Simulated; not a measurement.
## Run report: Eu, single-point calculation (part 1 of 2)

- system: Eu (4 atoms in the cell)
- method: DFT, PBE, all-electron LAPW, scalar-relativistic, spin-polarised

It belongs to a series of runs on one base structure; here: dhcp relaxed under pressure, LAPW. Figures and captions count atoms from 1; the log counts them from 0 in places.

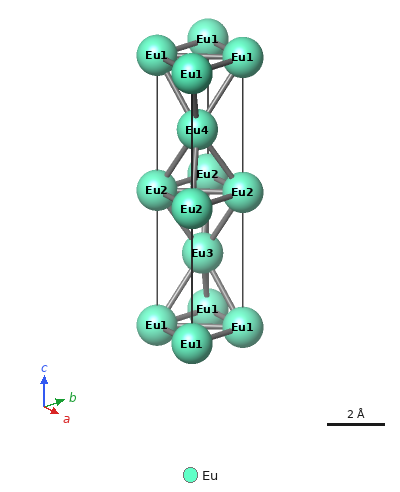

**Figure 1.** The structure as given in the input (ball-and-stick view of the cell of the calculation, seen slightly off an axis; atoms are numbered from 1 in the order of the input). An atom can appear more than once, as a periodic image. Near neighbours in the periodic cell (some may lie outside the picture): Eu has 12 Eu at 3.04 to 3.07 Å.

Summary:

```json
{"quantity": "outcome", "value": "converged"}
{"quantity": "space group (tolerance 0.01 Å)", "value": "P6₃/mmc (194)"}
{"quantity": "electrons in bands (core shells apart)", "value": "140"}
{"quantity": "free energy", "value": "−1180279.8443 eV"}
{"quantity": "Fermi energy", "value": "24.171 eV"}
{"quantity": "net moment of the cell", "value": "28.18 μB"}
{"quantity": "integrated absolute moment", "value": "28.18 μB"}
{"quantity": "pressure", "value": "34.20 GPa"}
{"quantity": "largest force (length of the vector)", "value": "under 0.001 eV/Å"}
{"quantity": "hardware", "value": "2 threads of Arm Neoverse V2, 112 GiB of memory available, shared host"}
{"quantity": "wall time", "value": "4 min (CPU time 8 min)"}
{"quantity": "peak memory", "value": "1.4 GiB"}
```

Notes:

The electronic state found may not be the lowest one. The program warns: another magnetic order may lie lower. The cell is under a pressure of 34 GPa at this level, so it is not at its equilibrium volume.

The input:
```yaml
crystal:
  lattice:
    - [3.0721162837, 0.0, 0.0]
    - [-1.5360581418, 2.6605307451, 0.0]
    - [0.0, 0.0, 9.8866653166]
  atoms:
    - { symbol: Eu, position: [0.0, 0.0, 0.0], spin: 7.0 }
    - { symbol: Eu, position: [0.0, 0.0, 0.5], spin: 7.0 }
    - { symbol: Eu, position: [0.3333333333, 0.6666666667, 0.25], spin: 7.0 }
    - { symbol: Eu, position: [0.6666666667, 0.3333333333, 0.75], spin: 7.0 }
magnetization:
  spin_polarized: true
kpoints:
  mp_grid: { grid: [12, 12, 3] }
scf:
  occupations: { method: fermi_dirac, width: 0.08 }
hamiltonian:
  xc: pbe
  pseudopotentials: { kind: all_electron, lapw: { basis_error: 0.0005 } }
output:
  forces: true
  stress: true
  eigenvalues: true
  populations: true
```

Command:
```bash
dft run input.yaml --threads 2 --pin off --max-ram 7168MiB --backend cpu --events-out ev --progress --plain --runs-dir out
```

Output:
```
Eu: projections on atomic orbitals take those of the free atom 1s2 2s2 2p6 3s2 3p6 3d10 4s2 4p6 4d10 4f7 5s2 5p6 5d0 6s2, of charge +0.00 (hamiltonian.pseudopotentials.projection_atoms)
LAPW: plane waves up to 8.844 Å⁻¹, error target 5.0e-4 eV per atom; small_component_spin mean_spin; Eu in spheres of 1.521 Å, 35 of its electrons in bands, Dirac shells [] (how accurate: hamiltonian.pseudopotentials.lapw.basis_error, Limitations)
Engine: dft, aarch64-unknown-linux-gnu
Pseudopotentials: kind: all_electron
Pseudopotential: Eu, LAPW, valence charge 35, lapw/all_electron/scalar/gaussian/Eu, Koelling and Harmon's equation, gaussian nucleus
Functional definition: PBE
  parameter kappa = 0.804
  parameter beta = 0.06672455060314922
  exchange = pbe_x(kappa = kappa, mu = beta*pi^2/3)
  correlation = pbe_c(beta = beta)
Crystal: 4 atoms, lattice volume = 80.808 Å³
Basis set: ecut = 297.97328852336665 eV, 957 PW (Γ), exchange–correlation at level 2
Bands: 101, of which v1, the nominal top of the filled ones, is band 70 counted from 1 (69 counted from 0)
Symmetry: 24 space group operations
Space group: P63/mmc (ITA 194), of the structure as read, at distance tolerance 4.3e-5 Å
Magnetic group: BNS 194.263 (UNI 1493), of the structure as read, at distance tolerance 4.3e-5 Å
k-points: 38 of 432
Non-local potential: Eu, projectors of the file, none
Initial density: superposition of atomic densities (chi_scale 0.1, normalization cell)
Starting moments: Σ|m| = 28 μB on 4 of 4 sites
Initial wavefunctions: plane waves of lowest kinetic energy (no species holds an atomic orbital)
Functional: x = pbe(κ = 0.804, μ = 0.2195149727645171), c = pbe(β = 0.06672455060314922)
iter 1 solved again at ethr=4.53e-5 eV; its pass at ethr=1.00e-1 eV (dr2=6.35e-2 eV) is discarded
SCF iter   1: F=—  HF=-1180273.350878 eV  |F-HF|=—  |Δ(HF+E_count)|=         —  Δρ=6.22e-3 (↑6.22e-3 ↓4.47e-3)  dr2=6.37e-2  dr2_m=5.90e-3  M=28.218 μB ∫|m|=28.218 μB  β_m=0.30  ethr=4.53e-5  ⟨swp⟩=3.1  Hψ=49451  notcnv=0
Mixer restart at iter 1: flushing history
preconditioner: auto → Kerker (q_TF=auto, 2.990 Å⁻¹)  [metal: Δε(μ)=0.004 eV  Ē_g=12.405 eV  σ=0.080 eV  W_gap=0.01  n_scr=38 (ndim 8)  ℏωp=32.0 eV  f_vac=0.000  D(μ)=4.46/eV (n_scr^D=50)]
spin=Collinear: Kerker preconditioning applied to the charge; magnetization (m = ρ↑ − ρ↓) channel mixes plain (no charge-response kernel on spin).
SCF iter   2: F=—  HF=-1180276.780824 eV  |F-HF|=—  |Δ(HF+E_count)|=    3.43e0  Δρ=4.54e-3 (↑4.54e-3 ↓3.93e-3)  dr2=2.97e-2  dr2_m=6.54e-3  M=28.454 μB ∫|m|=28.454 μB  β_m=0.37  ethr=4.53e-5  ⟨swp⟩=3.0  Hψ=25650  notcnv=0
SCF iter   3: F=—  HF=-1180278.135324 eV  |F-HF|=—  |Δ(HF+E_count)|=    1.35e0  Δρ=3.29e-3 (↑3.29e-3 ↓2.72e-3)  dr2=1.38e-2  dr2_m=3.78e-3  M=28.553 μB ∫|m|=28.553 μB  β_m=0.52  ethr=2.12e-5  ⟨swp⟩=3.0  Hψ=25382  notcnv=0
SCF iter   4: F=—  HF=-1180279.269610 eV  |F-HF|=—  |Δ(HF+E_count)|=         —  Δρ=2.40e-3 (↑2.40e-3 ↓8.70e-4)  dr2=6.87e-3  dr2_m=8.57e-4  M=28.519 μB ∫|m|=28.519 μB  β_m=0.52  ethr=9.84e-6  ⟨swp⟩=3.0  Hψ=25380  notcnv=0
the basis was enlarged: its passes take 4.4 MiB over the memory plan, 2 of 2 planned eigensolver slots
SCF iter   5: F=—  HF=-1180279.464166 eV  |F-HF|=—  |Δ(HF+E_count)|=   1.95e-1  Δρ=2.07e-3 (↑2.07e-3 ↓7.48e-4)  dr2=5.08e-3  dr2_m=6.70e-4  M=28.500 μB ∫|m|=28.500 μB  β_m=0.76  ethr=4.91e-6  ⟨swp⟩=3.0  Hψ=24483  notcnv=0
SCF iter   6: F=—  HF=-1180279.674920 eV  |F-HF|=—  |Δ(HF+E_count)|=   2.11e-1  Δρ=1.67e-3 (↑1.67e-3 ↓6.77e-4)  dr2=4.16e-3  dr2_m=3.51e-4  M=28.379 μB ∫|m|=28.379 μB  β_m=0.61  ethr=3.63e-6  ⟨swp⟩=3.0  Hψ=24153  notcnv=0
SCF iter   7: F=—  HF=-1180279.803476 eV  |F-HF|=—  |Δ(HF+E_count)|=   1.29e-1  Δρ=8.78e-4 (↑8.78e-4 ↓4.93e-4)  dr2=1.23e-3  dr2_m=1.16e-4  M=28.311 μB ∫|m|=28.311 μB  β_m=0.50  ethr=2.97e-6  ⟨swp⟩=3.0  Hψ=23713  notcnv=0
SCF iter   8: F=—  HF=-1180279.843143 eV  |F-HF|=—  |Δ(HF+E_count)|=   3.97e-2  Δρ=4.76e-4 (↑4.53e-4 ↓4.76e-4)  dr2=1.95e-4  dr2_m=1.32e-4  M=28.253 μB ∫|m|=28.253 μB  β_m=0.66  ethr=8.76e-7  ⟨swp⟩=3.0  Hψ=23677  notcnv=0
SCF iter   9: F=—  HF=-1180279.841857 eV  |F-HF|=—  |Δ(HF+E_count)|=   1.29e-3  Δρ=2.25e-4 (↑2.25e-4 ↓2.21e-4)  dr2=1.02e-4  dr2_m=1.81e-5  M=28.234 μB ∫|m|=28.234 μB  β_m=0.83  ethr=1.39e-7  ⟨swp⟩=3.0  Hψ=23790  notcnv=0
iter 10 solved again at ethr=1.99e-9 eV; its pass at ethr=7.29e-8 eV (dr2=2.79e-6 eV) is discarded
SCF iter  10: F=—  HF=-1180279.844122 eV  |F-HF|=—  |Δ(HF+E_count)|=   2.27e-3  Δρ=3.08e-5 (↑3.07e-5 ↓3.08e-5)  dr2=2.79e-6  dr2_m=3.16e-7  M=28.188 μB ∫|m|=28.188 μB  β_m=0.92  ethr=1.99e-9  ⟨swp⟩=2.1  Hψ=38599  notcnv=0
SCF iter  11: F=—  HF=-1180279.844196 eV  |F-HF|=—  |Δ(HF+E_count)|=   7.38e-5  Δρ=1.34e-5 (↑1.12e-5 ↓1.34e-5)  dr2=2.97e-7  dr2_m=6.27e-8  M=28.182 μB ∫|m|=28.182 μB  β_m=0.96  ethr=1.99e-9  ⟨swp⟩=3.0  Hψ=23671  notcnv=0
SCF iter  12: F=—  HF=-1180279.844197 eV  |F-HF|=—  |Δ(HF+E_count)|=   6.43e-7  Δρ=7.67e-6 (↑7.67e-6 ↓3.81e-6)  dr2=6.47e-8  dr2_m=1.32e-8  M=28.183 μB ∫|m|=28.183 μB  β_m=0.98  ethr=2.12e-10  ⟨swp⟩=3.0  Hψ=23792  notcnv=0
SCF iter  13: F=—  HF=-1180279.844199 eV  |F-HF|=—  |Δ(HF+E_count)|=   2.46e-6  Δρ=2.09e-6 (↑2.09e-6 ↓1.09e-6)  dr2=1.87e-8  dr2_m=5.98e-10  M=28.182 μB ∫|m|=28.182 μB  β_m=0.98  ethr=4.62e-11  ⟨swp⟩=3.0  Hψ=23740  notcnv=0
SCF iter  14: F=—  HF=-1180279.844199 eV  |F-HF|=—  |Δ(HF+E_count)|=   2.56e-9  Δρ=8.70e-7 (↑8.70e-7 ↓6.14e-7)  dr2=2.69e-9  dr2_m=1.57e-10  M=28.182 μB ∫|m|=28.182 μB  β_m=0.99  ethr=2.21e-11 (applied; sched 1.34e-11)  ⟨swp⟩=2.1  Hψ=22325  notcnv=0
SCF iter  15: F=—  HF=-1180279.844199 eV  |F-HF|=—  |Δ(HF+E_count)|=   2.84e-8  Δρ=3.14e-6 (↑3.14e-6 ↓5.83e-7)  dr2=3.39e-8  dr2_m=1.76e-9  M=28.182 μB ∫|m|=28.182 μB  β_m=0.81  ethr=2.21e-11 (applied; sched 1.92e-12)  ⟨swp⟩=2.0  Hψ=22307  notcnv=0
iter 16 did not close the SCF: its close was put off for a basis of augmented plane waves that was refined there (scf_convergence_deferred on its scf_iter line)
SCF iter  16: F=-1180279.844199 eV  HF=-1180279.844199 eV  |F-HF|=2.33e-10  |Δ(HF+E_count)|=   8.61e-9  Δρ=1.89e-7 (↑1.89e-7 ↓1.22e-7)  dr2=5.95e-11  dr2_m=1.19e-11  M=28.182 μB ∫|m|=28.182 μB  β_m=0.91  ethr=2.21e-11 (applied; sched 1.92e-12)  ⟨swp⟩=2.0  Hψ=22307  notcnv=0
SCF iter  17: F=—  HF=-1180279.844264 eV  |F-HF|=—  |Δ(HF+E_count)|=         —  Δρ=4.68e-7 (↑4.68e-7 ↓1.90e-7)  dr2=3.42e-10  dr2_m=5.29e-11  M=28.182 μB ∫|m|=28.182 μB  β_m=0.91  ethr=2.21e-11 (applied; sched 1.00e-12)  ⟨swp⟩=2.0  Hψ=22307  notcnv=0
the basis was enlarged: its passes take 6.9 MiB over the memory plan, 2 of 2 planned eigensolver slots
SCF iter  18: F=—  HF=-1180279.844265 eV  |F-HF|=—  |Δ(HF+E_count)|=   5.70e-7  Δρ=1.82e-6 (↑1.82e-6 ↓1.10e-6)  dr2=5.06e-9  dr2_m=1.08e-9  M=28.182 μB ∫|m|=28.182 μB  β_m=0.95  ethr=2.21e-11 (applied; sched 1.00e-12)  ⟨swp⟩=2.4  Hψ=22386  notcnv=0
SCF iter  19: F=—  HF=-1180279.844265 eV  |F-HF|=—  |Δ(HF+E_count)|=   9.03e-8  Δρ=1.00e-6 (↑1.00e-6 ↓7.04e-7)  dr2=8.47e-10  dr2_m=3.67e-10  M=28.182 μB ∫|m|=28.182 μB  β_m=0.89  ethr=2.21e-11 (applied; sched 1.00e-12)  ⟨swp⟩=2.2  Hψ=22328  notcnv=0
SCF iter  20: F=—  HF=-1180279.844265 eV  |F-HF|=—  |Δ(HF+E_count)|=   3.07e-8  Δρ=2.81e-6 (↑2.81e-6 ↓8.47e-7)  dr2=2.03e-8  dr2_m=1.83e-9  M=28.182 μB ∫|m|=28.182 μB  β_m=0.95  ethr=2.21e-11 (applied; sched 1.00e-12)  ⟨swp⟩=2.0  Hψ=22307  notcnv=0
SCF iter  21: F=-1180279.844265 eV  HF=-1180279.844265 eV  |F-HF|=2.10e-9  |Δ(HF+E_count)|=   8.85e-9  Δρ=3.31e-7 (↑3.31e-7 ↓1.38e-7)  dr2=2.68e-10  dr2_m=2.93e-11  M=28.182 μB ∫|m|=28.182 μB  ethr=2.21e-11 (applied; sched 1.00e-12)  ⟨swp⟩=2.0  Hψ=22307  notcnv=0
SCF 1 converged in 21 iterations: F = -1180279.844265 eV  dr2 = 2.68e-10
```

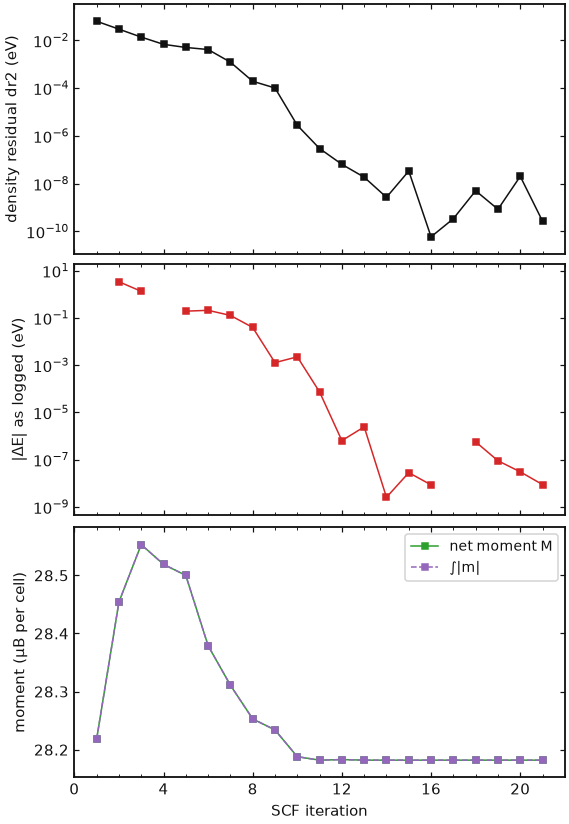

**Figure 2.** Convergence of the self-consistent field: density residual dr2, size of the energy change and magnetic moment against the SCF iteration. The residual falls unevenly and jumps up by a factor of two or more 4 times on the way down. The net moment starts and ends at 28.2 μB per cell.
